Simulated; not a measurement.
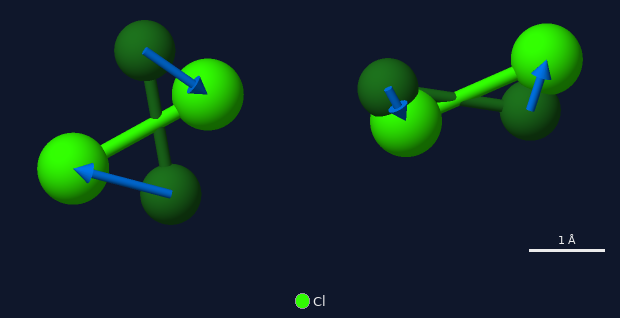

A relaxation of Cl4 (coarse preliminary run). The starting structure is drawn faded, the final one solid; blue arrows show the displacements, at their true length. The two geometries are superimposed by the best rigid fit.

The picture is a ball-and-stick view, seen at a tilt.

Method: RKS PBE-D4/def2-SVP.

Input
```yaml
crystal:
  periodic: [false, false, false]
  atoms:
    - {symbol: Cl, position_ang: [0.157100, 0.201900, -1.085100]}
    - {symbol: Cl, position_ang: [-0.157100, -0.201900, -3.034600]}
    - {symbol: Cl, position_ang: [-0.298700, -0.953500, 1.928400]}
    - {symbol: Cl, position_ang: [0.298700, 0.953500, 2.191300]}
basis:
  gaussian: {orbitals: def2-SVP}
hamiltonian: {xc: pbe, dispersion: d4}
relax: {f_tol: 0.03, max_steps: 250}
```

Run as
```bash
dft run in.yaml --threads 4 --pin off --events-out ev --progress --plain --max-ram 9574MiB
```

### What happened in the run?

Over 26 accepted moves (29 points after the start) the energy falls by 0.116 eV. The largest force component goes from 0.71 to 0.027 eV/Å. The line search rejected the trial steps at points 8, 17, 20 of the run, counted from 0. The forces were under the threshold at step 6 (counted from 0), but the run went on from there. The atom that moves furthest after the best rigid fit is Cl3 (1.40 Å). Near-neighbour distances that change, for instance: Cl1–Cl4 3.364 → 2.737 Å, Cl1–Cl2 2.016 → 2.084 Å.

Limits of the set-up: the start holds two separate molecules, 3.3 Å apart at their closest, whose relative position is a soft coordinate.

The run behind this (4 atoms in its input) needed 13 s on 4 threads of Arm Neoverse V2. The host was shared, and the program was a development build.
